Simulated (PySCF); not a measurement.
## Run report: CoF3, frequency calculation

CoF3, multiplicity 3, computed with UKS-based PBE0, Co def2-TZVP, F def2-TZVP; non-relativistic Hamiltonian; density fitting (PySCF 2.14.0).

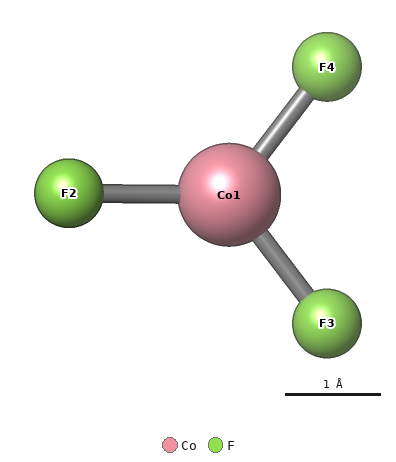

Figure 1. The structure as given in the input (ball-and-stick view, seen at a tilt; atoms are numbered from 1 in the order of the input). Sticks mark near contacts.

Input
```python
from pyscf import gto, scf, dft
mol = gto.M(atom='''
Co     0.055396    -0.000000    -0.030074
F      1.765631    -0.000001     0.027423
F     -0.974720     1.352915     0.033708
F     -0.974721    -1.352914     0.033709''',
    basis={'Co': 'def2-TZVP', 'F': 'def2-TZVP'},
    charge=0, spin=2)
mf = dft.UKS(mol, xc='PBE0')
mf.grids.atom_grid = (75, 302)
aux = {'Co': 'def2-universal-JKFIT', 'F': 'def2-universal-JKFIT'}
mf = mf.density_fit(auxbasis=aux)
mf.conv_tol = 1e-09
mf.diis_space = 10
mf.max_cycle = 60
mf.verbose = 4
mf.kernel()
```

The script is an equivalent of the set-up of the self-consistent field. The run itself was carried out by a driver, which started from the orbitals of the step before it where there was one and computed the further properties.

Hardware: 4 threads of Intel Xeon @ 2.50GHz (Skylake/Cascade Lake), 32 GiB of memory available, shared host.

Command:
```bash
OMP_NUM_THREADS=4 python axn.py task.json out
```

Log
```
init E= -1681.93798400109
  alpha nocc = 28  HOMO = -0.402735930915509  LUMO = -0.177415669379094
  beta  nocc = 26  HOMO = -0.389079937535156  LUMO = -0.18568555855301
  HOMO = -0.389079937535  LUMO = -0.185685558553  gap/eV = 5.53464
cycle= 1 E= -1681.9379840011  delta_E= -9.32e-12  |g|= 8.62e-06  |ddm|= 8.61e-06
  alpha nocc = 28  HOMO = -0.40273522729747  LUMO = -0.177413789690718
  beta  nocc = 26  HOMO = -0.38907876746594  LUMO = -0.185683725128418
  HOMO = -0.389078767466  LUMO = -0.185683725128  gap/eV = 5.53466
Extra cycle  E= -1681.937984001  delta_E= 9.87e-11  |g|= 2.26e-05  |ddm|= 1.39e-05
converged SCF energy = -1681.937984001  <S^2> = 2.5881289  2S+1 = 3.3693495
```

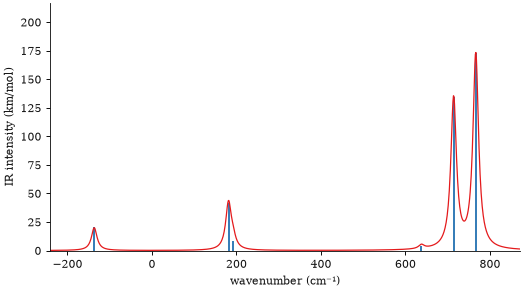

Figure 2. Harmonic infrared spectrum, unscaled: sticks (degenerate modes added up, dark ones marked on the axis) with a Lorentzian envelope of 16 cm⁻¹ full width, scaled to the tallest stick; imaginary modes are drawn at negative wavenumbers. 6 modes from 137i to 766 cm⁻¹, 1 imaginary beyond 8i (137i cm⁻¹): a first-order saddle point, if the geometry is stationary. The strongest line is at 766 cm⁻¹ (173 km/mol). All modes, in cm⁻¹ (km/mol): 137i (20), 181 (42), 192 (8.2), 638 (3.6), 714 (134), 766 (173).

Results in brief

| quantity | value |
| --- | --- |
| outcome | converged |
| total energy | −1681.937984 hartree |
| ⟨S²⟩ | 2.588 |
| zero-point energy | 0.005675 hartree |
| dipole moment | 0.55 D |
| wavenumbers, lowest and highest | 137i and 766 cm⁻¹ |
| wall time | 4 min (CPU time 14 min) |
| peak memory | 1.6 GiB |

Checks after the run noted: spin contamination. ⟨S²⟩ is 2.59 against 2.00 for a pure state: the solution is spin-contaminated.
